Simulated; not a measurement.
# STM images of three layers of antimonene

Constant-current images of three layers of antimonene, simulated with r²SCAN-D4, 18 × 18 k-points in the plane, at a sample bias of −2 V and +2 V. Heights count from the topmost atom.

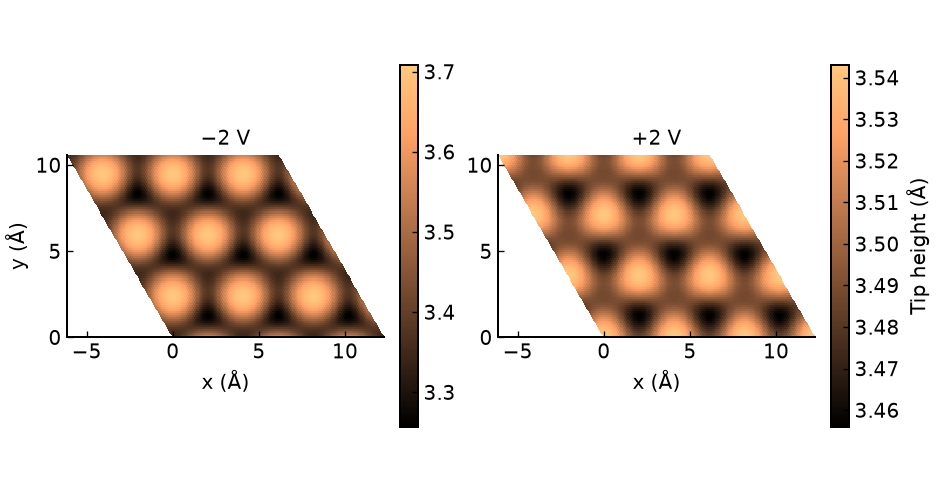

At −2 V, where electrons tunnel out of filled states of the sample, the tip stands highest over a Sb atom of the outermost layer, and its height varies by 0.45 Å. At +2 V, where electrons tunnel into empty states of the sample, the tip stands highest between the atoms, and its height varies by 0.09 Å. The images rest on the density of states at the tip's centre (Tersoff–Hamann), without a real tip's shape or forces. The sheet is a model: the run doesn't tell whether it can be made.

Cost of the run (SCF and DOS, r2SCAN-D4, Sb, 6 atoms, k-mesh 18×18×1, cutoff 500 eV): 2.1 min of wall time on 4 threads of Arm Neoverse V1, shared host.
